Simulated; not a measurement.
# Counting the atoms in a cell of Rb₃Bi

Rb₃Bi (space group Pm3̄m, No. 221), a = 7.213 Å. This is the relaxed structure, by PBEsol.

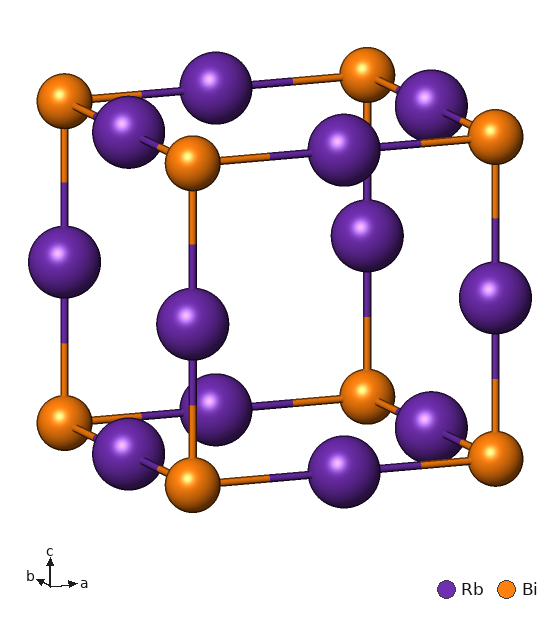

The picture shows more atoms than one cell owns: a corner is shared by eight cells, an edge by four and a face by two. That gives:

| element | place | drawn | share of each | atoms |
| --- | --- | --- | --- | --- |
| Rb | on an edge | 12 | 1/4 | 3 |
| Bi | at a corner | 8 | 1/8 | 1 |

So the cell holds 3 Rb and 1 Bi, which is one formula unit of Rb₃Bi.

Its volume is 375.21 Å³ and the atoms in it weigh 465.38 u, so the density is 465.38 × 1.6605 / 375.21 = 2.06 g/cm³.

The structure was constructed for the calculation and doesn't come from an experiment.

Cost of the run (cell relaxation, PBEsol, Rb3Bi, 4 atoms, k-mesh 6×6×6, cutoff 420 eV): 7 s of wall time on 4 threads of Intel Xeon Platinum 8259CL at 2.50GHz (Skylake/Cascade Lake), shared host.
